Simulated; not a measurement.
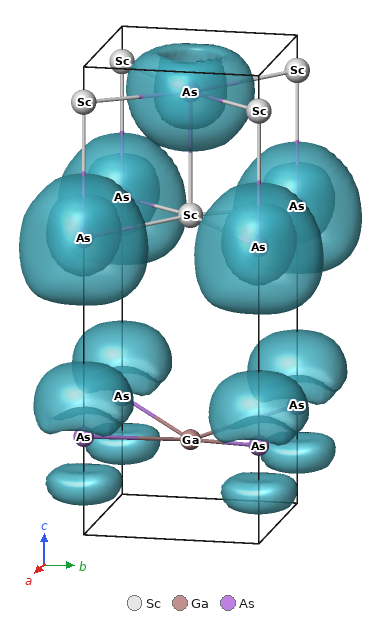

Sc2GaAs3. Isosurface of the electron localisation function at 0.65 (cyan), seen slightly off an axis. Only the valence region is drawn (cores and ρ < 0.01 e/Å³ removed). Sticks mark near contacts.

Space group P4mm; a generated structure, not necessarily the stable one.

The calculation used an electronic-structure code, DFT PBE, scalar-relativistic, plane waves, PAW.

In a PAW calculation such maps are meaningful between the atoms, not at the nuclei.

> Where are the electrons localised?

The surface consists of one lobe of the valence shell of As pointing towards Sc (polar bonds), one lobe on As, pointing away from the bonds (lone pairs) and two regions wrapped around As (the valence shell of each), counted in one cell of 6 atoms. Regions shared between cells count once.

Values along some short contacts:
Ga–As (2.61 Å): the ELF is about 0.55 at the midpoint. Sc–As (2.67 Å): the ELF is about 0.50 at the midpoint.

Timing: the PBE cell relaxation behind this (6 atoms in its input) needed 1.7 min (wall time) on one thread of Intel Xeon Platinum 8375C (Ice Lake), with a peak memory of 0.61 GiB. The host was shared, and the program was a development build.
